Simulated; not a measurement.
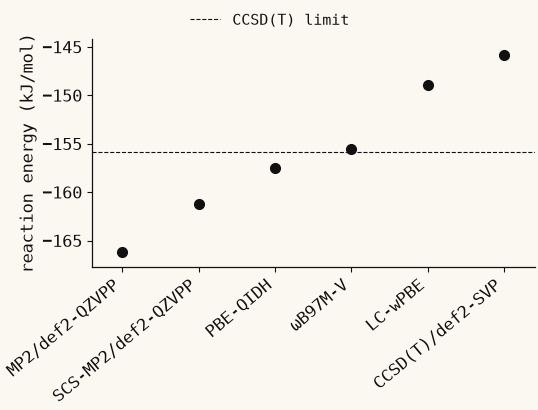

Electronic reaction energy of CH₅AlBF (C[BH][AlH][F]) + SiH₄S ([SiH3]S) → AlSiH₄SF ([F][AlH][S][SiH3]) + CH₅B (BC) (SMILES in brackets) at several levels (functionals in def2-TZVPP unless a basis is named), isolated molecules at PBE0-D4 triple-zeta geometries, minima by their frequencies, no zero-point or thermal terms. The line is frozen-core CCSD(T) at the basis limit (MP2 extrapolated from triple and quadruple zeta, plus CCSD(T) less MP2 in a smaller set). PBE-QIDH holds a correlation term that converges slowly with the basis, so part of the distance to the limit is basis error. No dispersion term is added to PBE-QIDH and LC-wPBE. The distance of MP2/def2-QZVPP, SCS-MP2/def2-QZVPP and CCSD(T)/def2-SVP to the limit includes basis error.

Q: What do zero-point energy and temperature add?

A: Zero-point change 3.7 kJ/mol; at 298.15 K and 1 bar the CCSD(T) limit plus thermal terms gives an enthalpy of reaction of −152.0 and a free energy of −150.8 kJ/mol (harmonic PBE0-D4 modes, ideal gas).

Q: Give the values.

A:
| level | kJ/mol | less CCSD(T) limit |
| --- | --- | --- |
| MP2/def2-QZVPP | −166.2 | −10.3 |
| SCS-MP2/def2-QZVPP | −161.2 | −5.3 |
| PBE-QIDH | −157.5 | −1.7 |
| ωB97M-V | −155.5 | 0.4 |
| LC-wPBE | −149.0 | 6.9 |
| CCSD(T)/def2-SVP | −145.9 | 10.0 |
| CCSD(T) limit | −155.9 | 0.0 |

Known limits of this run: one conformer of each flexible molecule.
